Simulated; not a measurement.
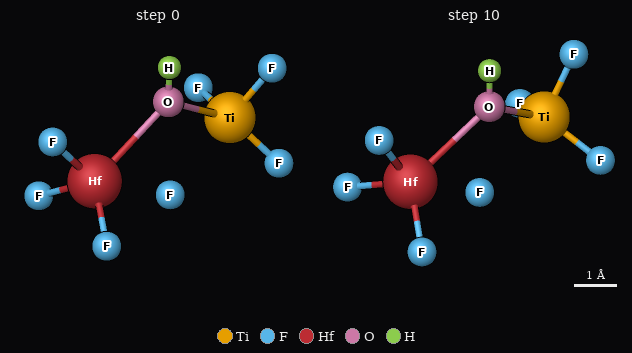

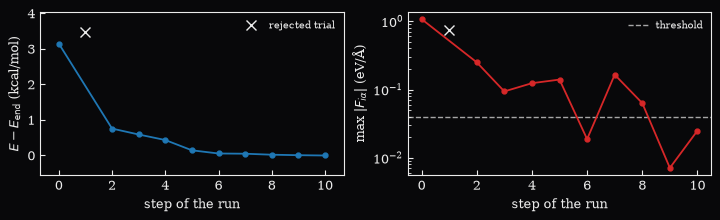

First and last geometry of a constrained relaxation of HfTiHOF$_{7}$, with the history of the run. Style: ball-and-stick. Shown from a free direction.

The reaction that was planned forms Ti1–O7, F2–Hf6 and breaks Ti1–F2, Hf6–O7 (atoms numbered from 1 in input order).

Theory: RKS PBE0-D4/def2-SVP. Settings: held fixed: the distance between atoms 1 (Ti) and 7 (O), the distance between atoms 2 (F) and 6 (Hf), the distance between atoms 1 (Ti) and 2 (F), the distance between atoms 6 (Hf) and 7 (O), counting from 1; force threshold 0.04 eV/Å; at most 150 steps.

What do the curves and the structures tell?

Answer. It converged. After 9 accepted moves (10 points after the start) the energy has fallen by 3.15 kcal/mol. Largest force component left free by the constraints: 1.1 eV/Å at the start, 0.025 eV/Å at the end. The line search rejected the trial step at point 1 of the run, counted from 0. The forces were under the threshold at step 6 (counted from 0), but the run went on from there. An F atom moves most after the best rigid fit: 0.53 Å. By element the largest moves are F 0.53 Å, O 0.23 Å, H 0.16 Å, Hf 0.06 Å, Ti 0.05 Å. Among the contacts that change: F–Hf 1.851 → 1.887 Å, F–Ti 1.696 → 1.706 Å. Bond angles that change, for instance: F–Ti–O 140.2° → 121.8°, F–Ti–O 106.7° → 124.9°, O–Hf–F 94.5° → 87.4°.

The PBE0-D4/def2-SVP run behind this (11 atoms in its input) needed 17 s of wall time on one NVIDIA H100 GPU, with 4 threads of AMD EPYC 7R13. The command was `dft run in.yaml --threads 4 --pin off --events-out ev --progress --plain --max-ram 66560MiB --backend cuda --devices 0, --max-vram 37GiB`. The host and GPU were shared, so the time is rough. The program was a development build.
